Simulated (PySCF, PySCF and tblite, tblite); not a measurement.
# C₆H₁₂OS₂Se: a path driven as ring inversion, and NMR exchange, part 3 of 3

PySCF and tblite. Atoms count from 0. The steps go on from the part before.

## 13. Shieldings, end: CAM-B3LYP/pcSseg-1

The job: settings as JSON, then the geometry in Å.

```
{"job": {"kind": "nmr", "xc": "CAM-B3LYP", "basis": "pcSseg-1", "pop": false}, "charge": 0, "multiplicity": 1}
C      3.687205     0.707243    -1.119233
S      1.997573     0.935273    -1.734770
C      1.190204    -0.245824    -0.632092
O     -0.084842    -0.400532    -1.077393
C     -0.872932    -1.377643    -0.424648
C     -2.070399    -0.729252     0.268298
S     -2.909790     0.319736    -0.994533
C     -1.708203     0.089115     1.505288
C     -0.636367     1.141617     1.259759
Se     1.186959     0.412290     1.317652
H      4.046538    -0.283071    -1.385192
H      4.299168     1.467689    -1.590824
H      3.689194     0.841641    -0.037586
H      1.775707    -1.175887    -0.610802
H     -0.277201    -1.939316     0.305028
H     -1.233096    -2.068123    -1.195973
H     -2.776561    -1.517162     0.542917
H     -4.026892     0.485068    -0.284672
H     -2.612895     0.589756     1.862320
H     -1.377359    -0.595140     2.293057
H     -0.755234     1.619823     0.285556
H     -0.657120     1.901993     2.041748
```

The log of the run:

```text
coarse grid: 85888 points
cycle   1  E = -3508.5447599514  dE =  5.096e-01  |g| = 9.262e-01  |ddm| = 4.374e+00
cycle   2  E = -3508.5303865379  dE =  1.437e-02  |g| = 8.717e-01  |ddm| = 1.189e+00
cycle   3  E = -3508.6495040288  dE = -1.191e-01  |g| = 1.882e-01  |ddm| = 7.068e-01
cycle   4  E = -3508.6554812497  dE = -5.977e-03  |g| = 3.778e-02  |ddm| = 1.382e-01
cycle   5  E = -3508.6556995168  dE = -2.183e-04  |g| = 1.271e-02  |ddm| = 4.136e-02
cycle   6  E = -3508.6557358385  dE = -3.632e-05  |g| = 4.524e-03  |ddm| = 1.691e-02
cycle   7  E = -3508.6557410889  dE = -5.250e-06  |g| = 1.211e-03  |ddm| = 6.627e-03
final grid: 179488 points
cycle   8  E = -3508.6558318743  dE = -9.644e-08  |g| = 1.370e-03  |ddm| = 3.290e-03
cycle   9  E = -3508.6558316160  dE =  2.583e-07  |g| = 1.806e-03  |ddm| = 2.870e-03
cycle  10  E = -3508.6558322943  dE = -6.783e-07  |g| = 1.122e-04  |ddm| = 1.574e-03
cycle  11  E = -3508.6558322974  dE = -3.022e-09  |g| = 3.616e-05  |ddm| = 1.522e-04
cycle  12  E = -3508.6558322980  dE = -6.658e-10  |g| = 1.490e-05  |ddm| = 1.150e-04
converged SCF energy = -3508.6558322980

GIAO shielding tensors (ppm)
atom      isotropic    diamagn.    paramagn.     s11        s22        s33       span
  0 C      165.846     251.272     -85.427    151.343    161.164    185.030     33.687
  1 S      432.079    1055.985    -623.906    205.428    397.803    693.005    487.577
  2 C       76.266     241.629    -165.363     30.860     78.183    119.754     88.894
  3 O      270.836     398.621    -127.786    229.830    286.344    296.333     66.503
  4 C      109.309     242.643    -133.335     76.694     99.106    152.126     75.432
  5 C      137.562     248.014    -110.452    125.333    140.538    146.816     21.483
  6 S      543.036    1054.965    -511.929    315.137    494.764    819.206    504.069
  7 C      137.759     245.717    -107.958    123.864    133.457    155.955     32.091
  8 C      159.514     245.992     -86.478    140.645    161.440    176.457     35.813
  9 Se    1176.032    3001.005   -1824.973    653.751   1090.962   1783.384   1129.634
 10 H       29.751      29.402       0.348     24.493     27.137     37.622     13.129
 11 H       29.862      27.833       2.029     24.881     26.117     38.587     13.706
 12 H       29.675      31.695      -2.020     23.557     31.381     34.086     10.529
 13 H       25.998      31.534      -5.536     22.346     25.992     29.658      7.312
 14 H       27.493      30.218      -2.725     23.742     26.820     31.916      8.173
 15 H       27.503      28.594      -1.091     21.871     26.750     33.888     12.017
 16 H       28.682      30.240      -1.558     22.965     27.672     35.408     12.443
 17 H       30.317      30.349      -0.032     22.990     27.261     40.700     17.710
 18 H       29.781      30.465      -0.684     24.544     28.560     36.239     11.694
 19 H       29.626      30.496      -0.870     24.711     28.927     35.240     10.529
 20 H       27.880      28.969      -1.089     24.199     27.025     32.415      8.217
 21 H       29.538      29.840      -0.302     21.476     28.355     38.782     17.306
```

Run time: 3.2 min. Hardware: 1 thread of Arm Neoverse N1, shared host; peak memory 1.6 GiB.

This run: HOMO -7.26 eV, LUMO 1.19 eV; dipole 2.89 D.

## 14. Single-point energy, saddle of leg 1: CAM-B3LYP/pcSseg-1

The job: settings as JSON, then the geometry in Å.

```
{"job": {"kind": "sp", "xc": "CAM-B3LYP", "basis": "pcSseg-1", "pop": false}, "charge": 0, "multiplicity": 1}
C      2.647150     1.267122    -1.601288
S      0.980667     0.571143    -1.542400
C      1.314911    -0.676007    -0.249115
O      0.499071    -1.751128    -0.190110
C     -0.922290    -1.732319    -0.150033
C     -1.755597    -0.460344     0.058618
S     -2.218190     0.209460    -1.601765
C     -1.207150     0.661395     0.942186
C     -0.337429     0.179461     2.092738
Se     1.572625     0.167345     1.604208
H      3.330728     0.549397    -2.047118
H      2.591252     2.163040    -2.210061
H      2.957377     1.519714    -0.587596
H      2.313453    -1.070015    -0.465675
H     -1.169505    -2.437853     0.652734
H     -1.257127    -2.180995    -1.095682
H     -2.699363    -0.820116     0.482046
H     -2.941495     1.224590    -1.133909
H     -0.635401     1.361173     0.325907
H     -2.060992     1.213735     1.345024
H     -0.396677     0.863162     2.941262
H     -0.606019    -0.821960     2.430026
```

The log of the run:

```text
coarse grid: 85888 points
cycle   1  E = -3508.5178316435  dE =  5.110e-01  |g| = 9.265e-01  |ddm| = 4.403e+00
cycle   2  E = -3508.5080047826  dE =  9.827e-03  |g| = 8.585e-01  |ddm| = 1.146e+00
cycle   3  E = -3508.6221360609  dE = -1.141e-01  |g| = 1.866e-01  |ddm| = 6.625e-01
cycle   4  E = -3508.6281435427  dE = -6.007e-03  |g| = 3.862e-02  |ddm| = 1.451e-01
cycle   5  E = -3508.6283742814  dE = -2.307e-04  |g| = 9.792e-03  |ddm| = 4.248e-02
cycle   6  E = -3508.6283958443  dE = -2.156e-05  |g| = 3.697e-03  |ddm| = 1.583e-02
cycle   7  E = -3508.6283993877  dE = -3.543e-06  |g| = 1.288e-03  |ddm| = 5.689e-03
final grid: 179488 points
cycle   8  E = -3508.6284522855  dE =  1.990e-08  |g| = 1.594e-03  |ddm| = 3.644e-03
cycle   9  E = -3508.6284518060  dE =  4.795e-07  |g| = 2.202e-03  |ddm| = 3.430e-03
cycle  10  E = -3508.6284528837  dE = -1.078e-06  |g| = 7.527e-05  |ddm| = 1.932e-03
cycle  11  E = -3508.6284528854  dE = -1.703e-09  |g| = 3.383e-05  |ddm| = 1.349e-04
cycle  12  E = -3508.6284528859  dE = -5.166e-10  |g| = 1.324e-05  |ddm| = 1.017e-04
converged SCF energy = -3508.6284528859
```

Wall time 92 s (1 thread of Arm Neoverse N1, shared host); peak memory 1 GiB.

In short: HOMO -7.25 eV, LUMO 1.11 eV; dipole 1.78 D.

**Single-point energy, minimum 1: CAM-B3LYP/pcSseg-1**

The job: settings as JSON, then the geometry in Å.

```
{"job": {"kind": "sp", "xc": "CAM-B3LYP", "basis": "pcSseg-1", "pop": false}, "charge": 0, "multiplicity": 1}
C      2.883946     1.346450    -1.322312
S      1.123531     0.946856    -1.422883
C      1.196446    -0.668011    -0.522903
O      0.211057    -1.534350    -0.895660
C     -0.910618    -1.738614    -0.069734
C     -1.861874    -0.562869     0.149006
S     -2.578758    -0.094388    -1.482849
C     -1.251454     0.662478     0.827394
C     -0.331803     0.332108     1.988543
Se     1.438186    -0.418828     1.456731
H      3.451218     0.664131    -1.949980
H      2.994064     2.364853    -1.677985
H      3.202968     1.274654    -0.283890
H      2.158298    -1.100922    -0.829575
H     -0.578263    -2.111759     0.910957
H     -1.456981    -2.541264    -0.572394
H     -2.688237    -0.953292     0.752210
H     -3.405420     0.828274    -0.992449
H     -0.714331     1.260017     0.087983
H     -2.065989     1.284256     1.212162
H     -0.096313     1.239326     2.547482
H     -0.785300    -0.395090     2.666303
```

The log of the run:

```text
coarse grid: 85888 points
cycle   1  E = -3508.5360737855  dE =  5.049e-01  |g| = 9.326e-01  |ddm| = 4.407e+00
cycle   2  E = -3508.5225815747  dE =  1.349e-02  |g| = 8.770e-01  |ddm| = 1.192e+00
cycle   3  E = -3508.6406922252  dE = -1.181e-01  |g| = 1.852e-01  |ddm| = 7.115e-01
cycle   4  E = -3508.6464997219  dE = -5.807e-03  |g| = 3.933e-02  |ddm| = 1.356e-01
cycle   5  E = -3508.6467242348  dE = -2.245e-04  |g| = 1.008e-02  |ddm| = 4.091e-02
cycle   6  E = -3508.6467459701  dE = -2.174e-05  |g| = 3.922e-03  |ddm| = 1.578e-02
cycle   7  E = -3508.6467499983  dE = -4.028e-06  |g| = 1.258e-03  |ddm| = 5.989e-03
final grid: 179488 points
cycle   8  E = -3508.6467467143  dE = -3.517e-09  |g| = 1.541e-03  |ddm| = 3.428e-03
cycle   9  E = -3508.6467462878  dE =  4.265e-07  |g| = 2.094e-03  |ddm| = 3.379e-03
cycle  10  E = -3508.6467472781  dE = -9.904e-07  |g| = 8.510e-05  |ddm| = 1.885e-03
cycle  11  E = -3508.6467472801  dE = -1.922e-09  |g| = 3.275e-05  |ddm| = 1.382e-04
cycle  12  E = -3508.6467472806  dE = -4.911e-10  |g| = 1.262e-05  |ddm| = 1.010e-04
converged SCF energy = -3508.6467472806
```

Run time: 90 s. Hardware: 1 thread of Arm Neoverse N1, shared host; peak memory 1 GiB.

Key values: HOMO -7.34 eV, LUMO 1.20 eV; dipole 2.65 D.

## 15. The path in numbers

The job: settings as JSON, then the geometry in Å.

```
{"job": {"smiles": "CS[C@@H]1OC[C@H](S)CC[Se]1", "charge": 0, "mult": 1, "motion": "ring", "what": "7-membered ring", "atoms": [2, 3, 4, 5, 7, 8, 9], "ring": [2, 3, 4, 5, 7, 8, 9], "study": "path", "level": {"kind": "nmr", "xc": "CAM-B3LYP", "basis": "pcSseg-1"}, "fields": [60, 270, 900], "first": 2, "seed": 253, "kind": "path"}, "charge": 0, "multiplicity": 1}
C      3.495613     0.571373    -1.571530
S      1.885704    -0.150586    -1.967302
C      1.379685    -0.554465    -0.258869
O      0.264622    -1.315042    -0.181004
C     -0.908787    -0.784689    -0.782604
C     -1.982868    -0.576827     0.280971
S     -3.579201    -0.377673    -0.609213
C     -1.723548     0.631672     1.172806
C     -0.394157     0.556023     1.912402
Se     1.153696     1.160390     0.862461
H      4.144305    -0.189797    -1.146671
H      3.909152     0.943801    -2.502355
H      3.351107     1.393117    -0.869189
H      2.195390    -1.109843     0.212772
H     -1.255198    -1.512418    -1.524082
H     -0.690741     0.157059    -1.295904
H     -2.054831    -1.489919     0.879146
H     -4.337709    -0.344552     0.484518
H     -1.758856     1.540502     0.565363
H     -2.526394     0.697498     1.913732
H     -0.400187     1.230590     2.770261
H     -0.177205    -0.456828     2.254953
```

The log of the run:

```text
stationary points (kcal/mol above the start)
  n  kind          group   xTB      DFT    lowest mode
  0  minimum      C1       0.00     0.00      48.9
  1  saddle       C1      11.09    15.86    -121.5
  2  intermediate C1       6.64     4.58      29.8
  3  saddle       C1      14.21    13.23    -186.1
  4  minimum      C1       4.17    -0.33      37.7

GFN2-xTB energies: T/K, barrier G, reaction G (kcal/mol), k forward, k back (1/s)
 150.00    14.57     4.04   1.82e-09    0.00139
 200.00    14.70     4.05   0.000356       9.54
 250.00    14.86     4.07      0.537   1.94e+03
 298.15    15.02     4.09         61   6.04e+04
 350.00    15.20     4.11   2.33e+03   8.56e+05
 400.00    15.39     4.13   3.21e+04   5.77e+06
 500.00    15.80     4.17   1.26e+06   8.35e+07

CAM-B3LYP/pcSseg-1 + D3(BJ) energies: T/K, barrier G, reaction G (kcal/mol), k forward, k back (1/s)
 150.00    16.05    -0.46   1.31e-11   2.77e-12
 200.00    16.15    -0.45   9.29e-06      3e-06
 250.00    16.27    -0.43     0.0307     0.0129
 298.15    16.40    -0.41       5.83       2.89
 350.00    16.54    -0.39        330        187
 400.00    16.69    -0.37      6e+03   3.74e+03
 500.00    17.01    -0.33   3.46e+05   2.47e+05
```

Barriers by level (kcal/mol; entropies in cal/(mol K)). Zero-point and thermal terms come from xTB in every row. ΔG‡ leaves symmetry out; the rate counts one path and all 2 saddles; effective ΔG‡, where given, is the barrier that would give that rate by Eyring's equation alone:

| level | ΔE‡ | with zero-point | ΔH‡ | ΔS‡ | ΔG‡ (298 K) | ΔE of reaction | k at 298 K (1/s) | effective ΔG‡ |
| --- | --- | --- | --- | --- | --- | --- | --- | --- |
| GFN2-xTB | 14.21 | 14.34 | 13.79 | -4.1 | 15.02 | 4.17 | 61 | 15.02 |
| CAM-B3LYP/pcSseg-1 + D3(BJ) | 15.86 | 15.82 | 15.34 | -3.5 | 16.40 | -0.33 | 5.8 | 16.41 |

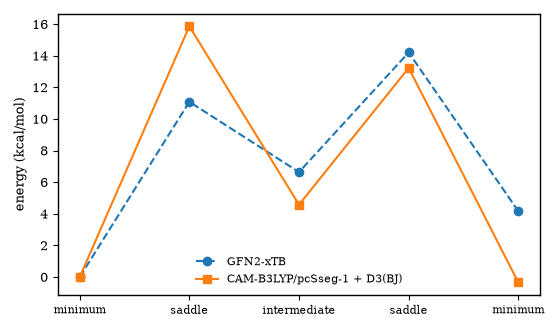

The xTB stationary points, at both levels.

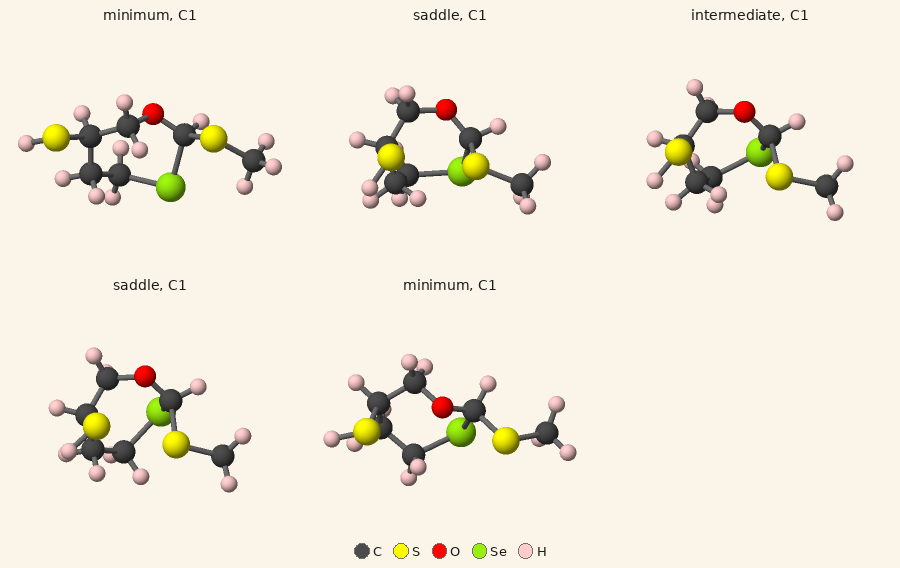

The stationary points in order.

Sites that the driver pairs across this motion, and where their lines would merge (no couplings; faster rotations or exchange between molecules can average them sooner):

| nucleus | sites: shielding (ppm) | proton frequency (MHz) | spread (Hz) | coalescence (K) | lines at 298 K |
| --- | --- | --- | --- | --- | --- |
| 17O | O3: 252.5; O3 (end): 270.8 | 900 | 2240 | 394 | – |
| 1H | H20: 29.49; H20 (end): 27.88 | 900 | 1448 | 386 | – |
| 13C | C2: 82.0; C2 (end): 76.3 | 900 | 1305 | 384 | – |
| 77Se | Se9: 1184; Se9 (end): 1176 | 900 | 1295 | 384 | – |
| 13C | C8: 154.4; C8 (end): 159.5 | 900 | 1164 | 382 | – |
| 13C | C7: 133.5; C7 (end): 137.8 | 900 | 961 | 379 | – |
| 1H | H13: 25.15; H13 (end): 26.00 | 900 | 765 | 375 | – |
| 13C | C5: 139.9; C5 (end): 137.6 | 900 | 525 | 368 | – |

Rows that set an atom against itself at the end compare its shielding in the two forms.

Lines of quadrupolar nuclei are broad, so their coalescence could hardly be seen.

## 16. Outcome

What follows sums up all 3 parts.

| quantity | value |
| --- | --- |
| barrier (CAM-B3LYP/pcSseg-1 + D3(BJ)) | ΔE‡ 15.9, ΔG‡(298 K) 16.4 kcal/mol |
| barrier (GFN2-xTB) | ΔE‡ 14.2 kcal/mol |
| rate at 298 K | 5.8 s⁻¹ |
| end of the path | -0.3 kcal/mol from the start |

In words: DFT puts the top 15.9 kcal/mol above the start (xTB: 14.2); the rate from the DFT barrier is 5.8 s⁻¹ at 298 K. An error of 1.4 kcal/mol changes that rate tenfold. It was not proven that each saddle links the two ends.
